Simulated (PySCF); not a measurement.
**C$_{4}$H$_{5}$F: NMR shielding calculation**

System: C$_{4}$H$_{5}$F.
Method: GIAO KT2/pcSseg-1 NMR shielding, non-relativistic, gas phase (PySCF 2.14.0).

The geometry comes from this level: GFN2-xTB. Figures and captions count atoms from 1; the log counts them from 0 in places.

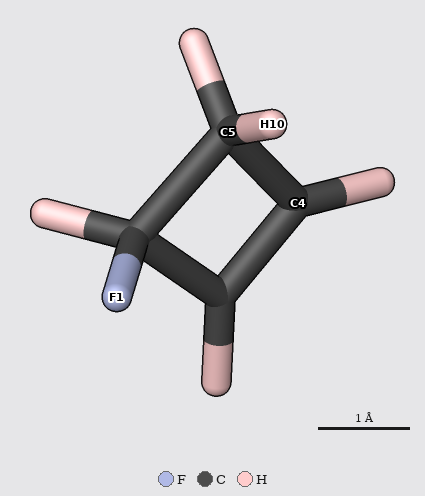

Figure 1. The input geometry (stick view, seen at a tilt; atoms are numbered from 1 in the order of the input).

### Input file
```
{"job": {"xc": "KT2", "basis": "pcSseg-1", "kind": "nmr", "pop": true}, "charge": 0, "multiplicity": 1}
F     -1.319432    -1.295603     0.908739
C     -0.664759    -0.652569    -0.112649
C      0.836089    -0.775717    -0.127274
C      1.024957     0.534039     0.005682
C     -0.439765     0.865030     0.109108
H     -1.181963    -0.927101    -1.037145
H      1.473937    -1.633148    -0.224567
H      1.892198     1.167548     0.022705
H     -0.848704     1.519844    -0.658568
H     -0.763676     1.202332     1.091441
```

The first line tells a small driver script what to run in PySCF; the rest is the geometry in Å.

Run as:
```bash
OMP_NUM_THREADS=1 python <driver script> task.json out
```

### Output
```
coarse grid: 8536 points
cycle   1  E = -259.1093145935  dE =  6.193e-01  |g| = 6.505e-01  |ddm| = 2.823e+00
cycle   2  E = -258.9868057085  dE =  1.225e-01  |g| = 1.088e+00  |ddm| = 1.429e+00
cycle   3  E = -259.1836120897  dE = -1.968e-01  |g| = 1.265e-01  |ddm| = 9.935e-01
cycle   4  E = -259.1867175308  dE = -3.105e-03  |g| = 4.257e-02  |ddm| = 1.375e-01
cycle   5  E = -259.1871095229  dE = -3.920e-04  |g| = 1.058e-02  |ddm| = 4.045e-02
cycle   6  E = -259.1871198434  dE = -1.032e-05  |g| = 8.276e-03  |ddm| = 1.535e-02
cycle   7  E = -259.1871388020  dE = -1.896e-05  |g| = 9.005e-04  |ddm| = 7.481e-03
cycle   8  E = -259.1871389634  dE = -1.615e-07  |g| = 2.775e-04  |ddm| = 1.043e-03
final grid: 83296 points
cycle   9  E = -259.2333789808  dE = -1.417e-04  |g| = 2.572e-02  |ddm| = 7.238e-02
cycle  10  E = -259.2330927631  dE =  2.862e-04  |g| = 4.878e-02  |ddm| = 5.035e-02
cycle  11  E = -259.2334867705  dE = -3.940e-04  |g| = 1.588e-03  |ddm| = 3.510e-02
cycle  12  E = -259.2334871415  dE = -3.711e-07  |g| = 8.326e-04  |ddm| = 2.053e-03
cycle  13  E = -259.2334873048  dE = -1.633e-07  |g| = 2.955e-04  |ddm| = 8.900e-04
cycle  14  E = -259.2334873278  dE = -2.297e-08  |g| = 8.069e-05  |ddm| = 3.036e-04
cycle  15  E = -259.2334873293  dE = -1.507e-09  |g| = 7.877e-06  |ddm| = 6.759e-05
cycle  16  E = -259.2334873293  dE = -1.091e-11  |g| = 2.609e-06  |ddm| = 1.008e-05
```

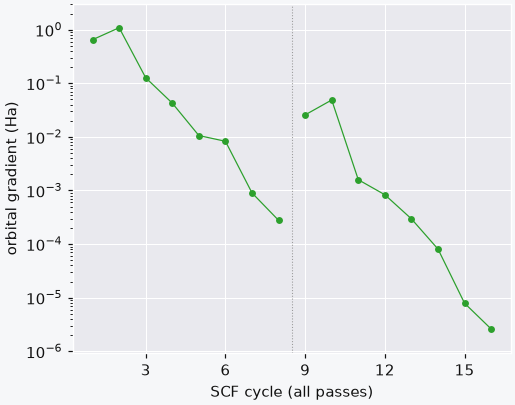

Figure 2. Convergence of the self-consistent field: orbital gradient against the SCF cycle. The dotted line marks the change from a coarse to the final integration grid. The first 8 cycles use a coarse grid, the final grid takes over at cycle 9, and the field converges after 16 cycles in all.

```
converged SCF energy = -259.2334873293

GIAO shielding tensors (ppm)
atom      isotropic    diamagn.    paramagn.     s11        s22        s33       span
  0 F      347.530     471.964    -124.434    325.049    350.274    367.267     42.218
  1 C       93.056     243.387    -150.331     59.991     80.598    138.578     78.587
  2 C       47.708     253.003    -205.296    -41.002     48.476    135.649    176.651
  3 C       46.399     252.700    -206.301    -58.643     43.814    154.027    212.670
  4 C      140.835     250.393    -109.557    132.194    135.348    154.964     22.770
  5 H       25.870      28.737      -2.867     22.538     25.558     29.515      6.978
  6 H       25.390      31.766      -6.377     24.215     25.047     26.907      2.691
  7 H       25.161      31.409      -6.248     23.642     25.019     26.823      3.181
  8 H       28.585      29.193      -0.608     26.037     26.902     32.817      6.780
  9 H       28.749      29.042      -0.293     26.437     27.472     32.337      5.899
```

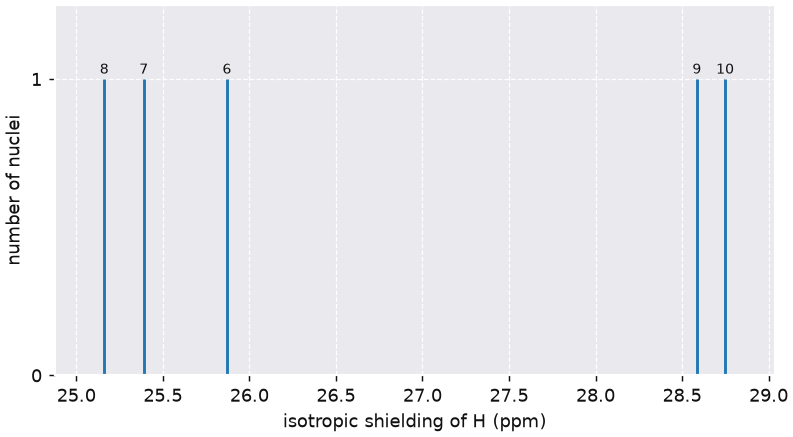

Figure 3. Isotropic shieldings of the hydrogen nuclei in this fixed geometry, labelled by atom number; shielding grows to the right, so chemical shift grows to the left. The least shielded is H8 (25.2 ppm), the most shielded H10 (28.7 ppm).

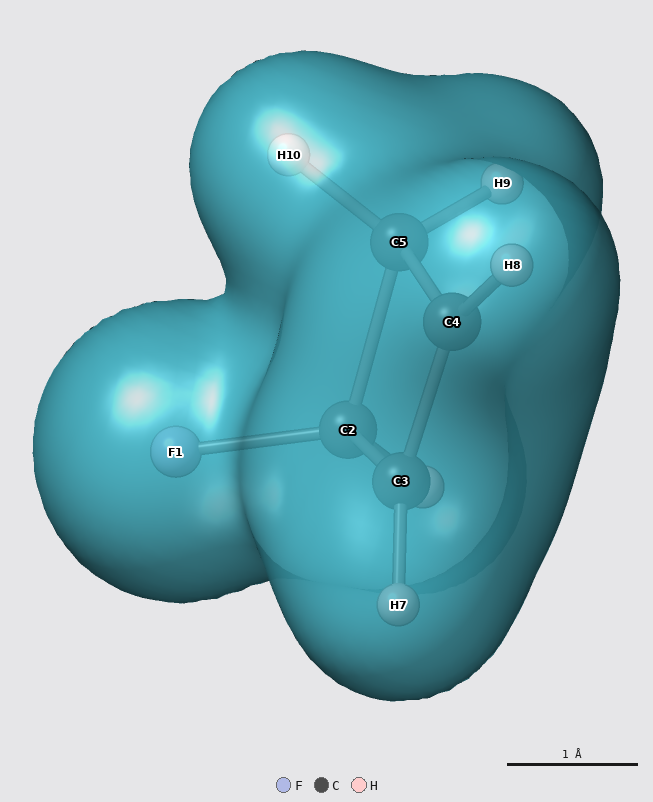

Figure 4. Isosurface of the total electron density at 0.1 e/Å³ (cyan), seen at an oblique angle. At this value the surface is in one piece. On the grid the lowest density along these lines, outside the cores, is 2.3 e/Å³ (C–C, 1.33 Å), 1.6 e/Å³ (C–F, 1.37 Å), 1.9 e/Å³ (C–H, 1.07 Å) and 1.7 e/Å³ (C–C, 1.51 Å).

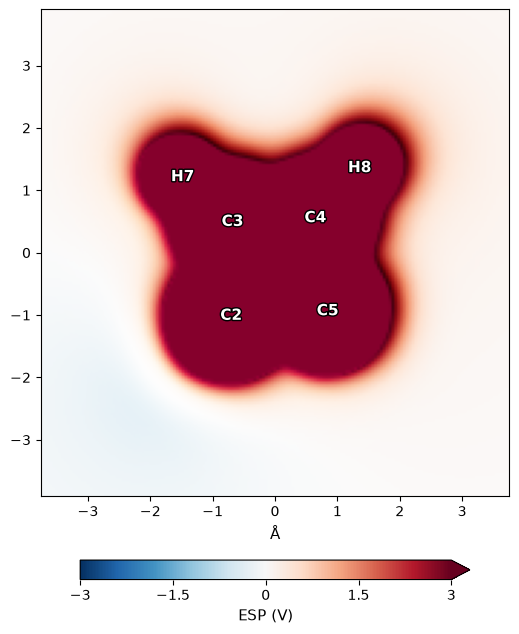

Figure 5. Electrostatic potential on the plane of atoms C4, C3 and H7. The section cuts through C and H sites.

### Summary

```json
{"quantity": "outcome", "value": "converged"}
{"quantity": "total energy", "value": "−259.233487 hartree"}
{"quantity": "HOMO", "value": "−6.63 eV"}
{"quantity": "LUMO", "value": "−1.13 eV"}
{"quantity": "dipole moment", "value": "1.75 D"}
{"quantity": "isotropic shielding, F", "value": "347.5 ppm"}
{"quantity": "isotropic shielding, C", "value": "46.4 to 140.8 ppm"}
{"quantity": "isotropic shielding, H", "value": "25.2 to 28.7 ppm"}
{"quantity": "hardware", "value": "1 CPU thread, shared host"}
{"quantity": "wall time", "value": "14 s"}
{"quantity": "peak memory", "value": "0.45 GiB"}
```

Hardware used: one thread of Arm Neoverse V1. The machine was shared with other jobs.
